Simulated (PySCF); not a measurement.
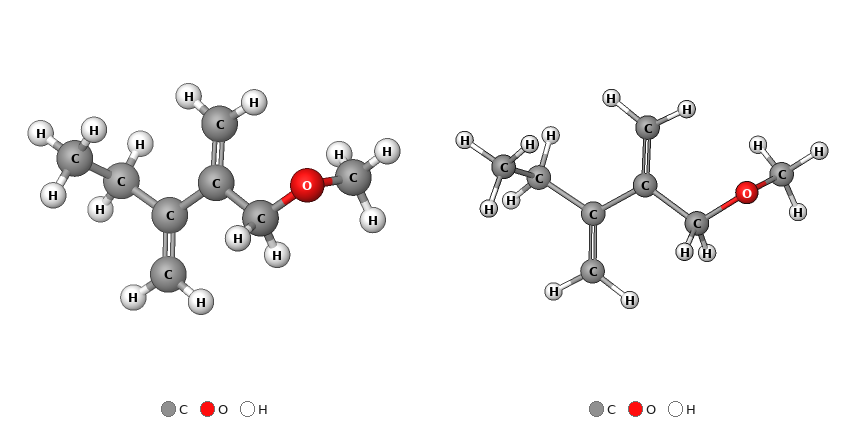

The same structure drawn twice, from different directions.

Question: Which formula does it have?

Answer: C8H14O, 23 atoms: 8 carbon, 14 hydrogen and 1 oxygen.

Question: Does it have rings?

Answer: It has no ring.

Question: What is its SMILES?

Answer: C=C(CC)C(=C)COC

Question: Which point group does it belong to?

Answer: C1.

Question: How many bonds of each kind are drawn?

Answer: 14 C–H, 6 C–C, 2 C–O.

The parts below concern this one geometry. Atoms keep their numbers from picture to picture. The computed structure is the end point of a PBE0-D3(BJ)/def2-SVP optimisation. No frequency run is at hand to confirm it as a minimum.

## Geometry

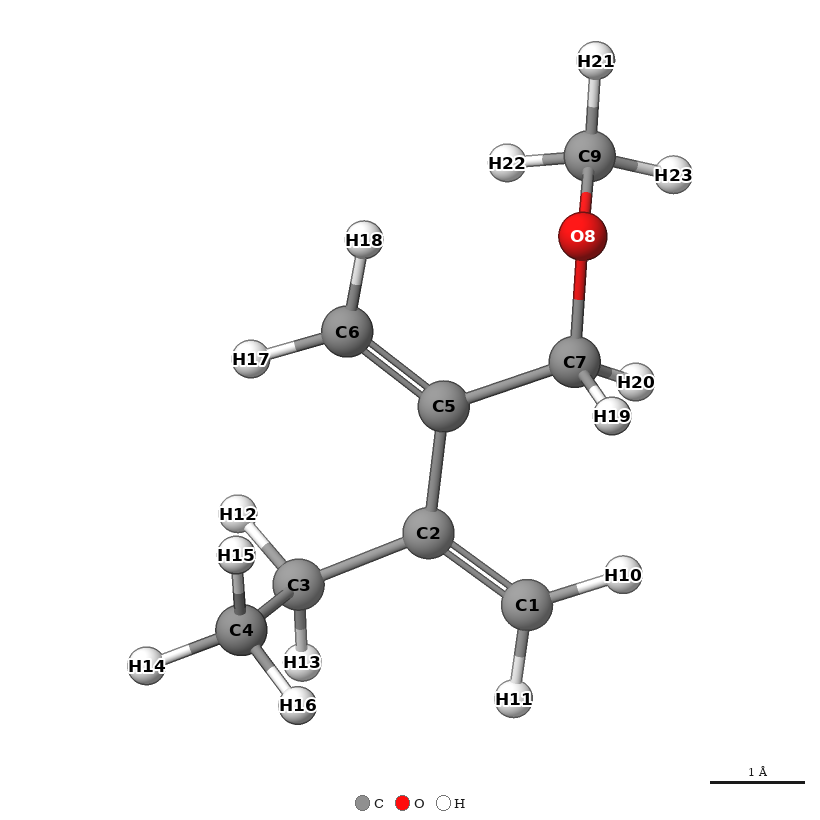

Numbered structure. No frequency run is at hand to confirm it as a minimum.

Question: What is the geometry at C4?

Answer: C4 has 4 neighbours (C3 at 1.53, H14 at 1.10, H15 at 1.10, H16 at 1.10 Å); the arrangement is tetrahedral.

Question: How are the neighbours of atom 8 arranged?

Answer: O8 has 2 neighbours (C7 at 1.40, C9 at 1.40 Å); the arrangement is bent.

Question: What is the geometry at C1?

Answer: C1 has 3 neighbours (C2 at 1.35, H10 at 1.09, H11 at 1.09 Å); the arrangement is trigonal planar.

Question: Describe the coordination of atom 7.

Answer: C7 has 4 neighbours (C5 at 1.52, O8 at 1.40, H19 at 1.10, H20 at 1.11 Å); the arrangement is tetrahedral.

Question: What is the dihedral angle C6–C5–C7–O8?

Answer: 10° in size, that is syn (eclipsed).

## NMR shielding

The questions are on isotropic NMR shieldings of the C atoms. No frequency run is at hand to confirm it as a minimum. Level of theory: GIAO PBE0/pcSseg-1 NMR shielding, non-relativistic, IEF-PCM chloroform (PySCF 2.14.0).

Question: Which C atom is the most shielded (lowest chemical shift)?

Answer: C4 (166.7 ppm).

Question: Which C atom is the least shielded (highest chemical shift)?

Answer: C2 (28.4 ppm).

Question: How wide is the range of C shifts?

Answer: 138.3 ppm.

List the isotropic NMR shieldings of the C atoms.

| atom | σ (ppm) |
| --- | --- |
| C1 | 66.3 |
| C2 | 28.4 |
| C3 | 153.3 |
| C4 | 166.7 |
| C5 | 37.9 |
| C6 | 67.2 |
| C7 | 112.4 |
| C9 | 126.2 |

## Quadrupole coupling

No frequency run is at hand to confirm it as a minimum. Electric field gradients from the ground-state density, PBE0/pcSseg-1 in chloroform (IEF-PCM) (PySCF 2.14.0), non-relativistic apart from any core potentials.

Give the largest field-gradient component, the quadrupole coupling constant and the asymmetry for 17O at O8 (Q = −25.6 mb), 2H at H10 (Q = 2.86 mb), 2H at H11 (Q = 2.86 mb), 2H at H12 (Q = 2.86 mb), 2H at H13 (Q = 2.86 mb).

| atom | V_zz (a.u.) | e²qQ/h (MHz) | η |
| --- | --- | --- | --- |
| O8 | 2.006 | −12.06 | 0.95 |
| H10 | 0.308 | 0.207 | 0.07 |
| H11 | 0.305 | 0.205 | 0.07 |
| H12 | 0.285 | 0.191 | 0.01 |
| H13 | 0.286 | 0.192 | 0.03 |

## Electronic properties

No frequency run is at hand to confirm it as a minimum. Method: PBE0/pcSseg-1 in chloroform (IEF-PCM) (PySCF 2.14.0).

Question: What is the dipole moment?

Answer: 1.44 D.

Question: What is the LUMO energy (Kohn–Sham orbital)?

Answer: −0.84 eV.

Question: Give the HOMO energy (Kohn–Sham orbital) at this level.

Answer: −6.68 eV.

## Charges

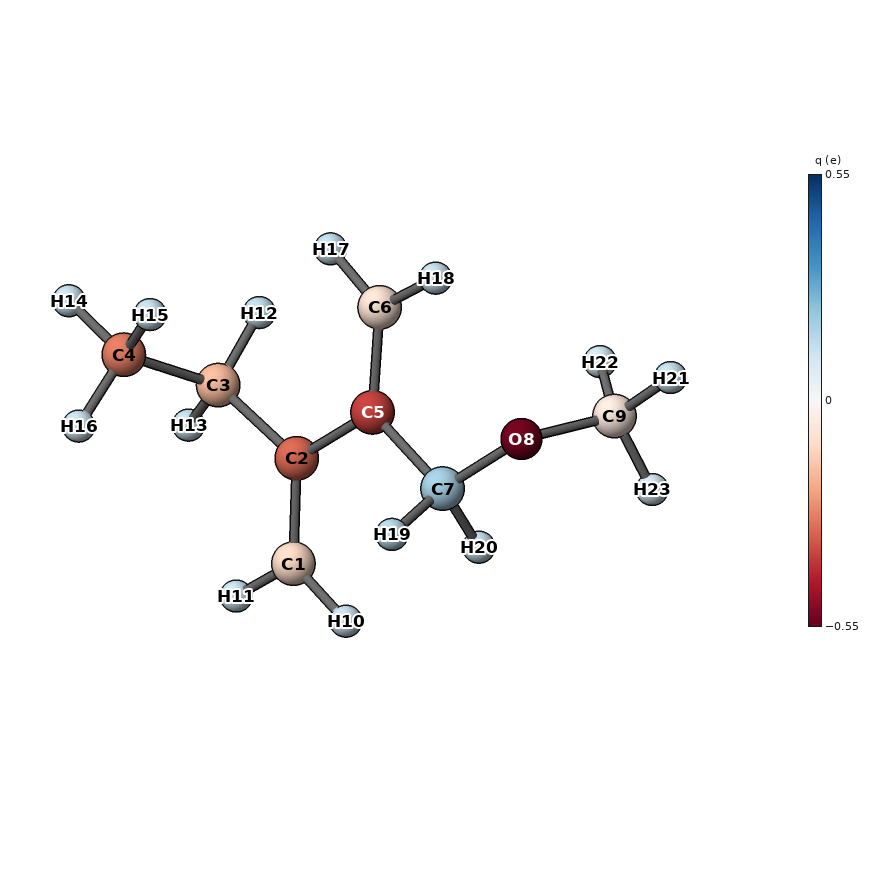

Atoms are coloured by their Mulliken charges. No frequency run is at hand to confirm it as a minimum. Properties computed with PBE0/pcSseg-1 in chloroform (IEF-PCM) (PySCF 2.14.0).

Question: Which atom carries the highest charge (most positive or least negative)?

Answer: C7 (0.18 e).

Question: And the lowest?

Answer: O8 (−0.53 e).

Give the Mulliken charges atom by atom.

```csv
atom,value (e)
C1,−0.11
C2,−0.31
C3,−0.18
C4,−0.28
C5,−0.37
C6,−0.08
C7,0.18
O8,−0.53
C9,−0.06
H10,0.12
H11,0.12
H12,0.14
H13,0.13
H14,0.12
H15,0.12
H16,0.12
H17,0.13
H18,0.13
H19,0.15
H20,0.12
H21,0.13
H22,0.10
H23,0.11
```

Mulliken values depend strongly on the basis set and can even reverse the polarity of a bond.

Wall-clock times with 23 atoms in the input: PBE0/pcSseg-1 NMR shielding, 72 s; PBE0-D3(BJ)/def2-SVP geometry optimisation, 3.8 min. They ran on one thread (processor not recorded). Each time covers all that its run computed.
